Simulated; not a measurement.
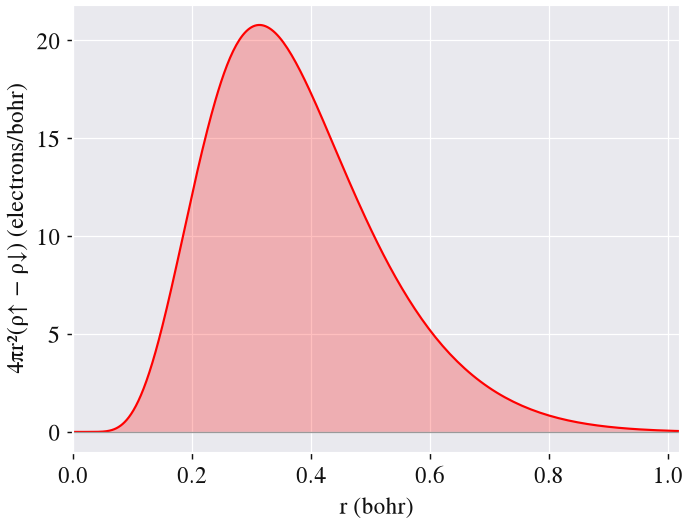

The Po²¹⁺ ion in the configuration [Xe] 4f7 6s2 (high spin). Theory: scalar-relativistic Kohn-Sham, r2SCAN, spin-polarised, spherical densities, finite nucleus (computed with the in-house radial solver).

The plot shows the radial spin density.

Question: Describe it and give its main numbers.

Answer: The curve integrates to 7 unpaired electrons, held by 4f (+7). Its largest value, 20.8 electrons/bohr, lies near r = 0.31 bohr. Regions of the opposite sign hold 0.016 electrons in all, from the polarisation of filled shells.

The run behind this took 0.25 s (wall time) on one thread (processor not recorded).
